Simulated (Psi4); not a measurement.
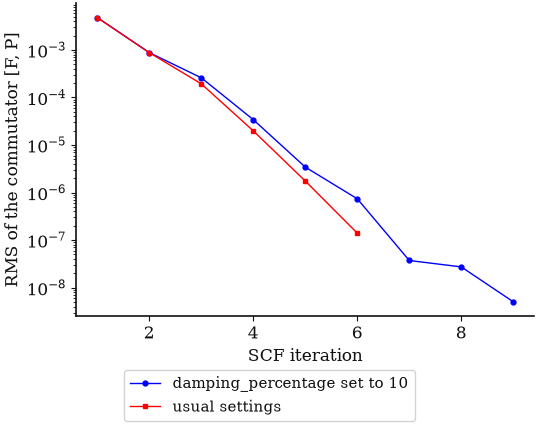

Two SCF runs that differ in one setting.
SiIH3 (SMILES [H][Si]([H])([H])I); Psi4, UHF HF, STO-3G.

Q: Which runs converged, and in how many iterations?

A: “usual settings” converged in 6 iterations. “damping_percentage set to 10” converged in 9 iterations. Damping keeps part of the old density at each step, which slows an SCF that didn't need it. Both end at the same energy within 1 meV.

Two timed runs behind this (inputs of 5 atoms) needed 2.8 s of wall time each, on one thread of AMD EPYC 7R43 (Zen 3). Launch command of the longer: `psi4 -i h3isi.inp -o h3isi.out -n 1`. The hosts were shared with other jobs.
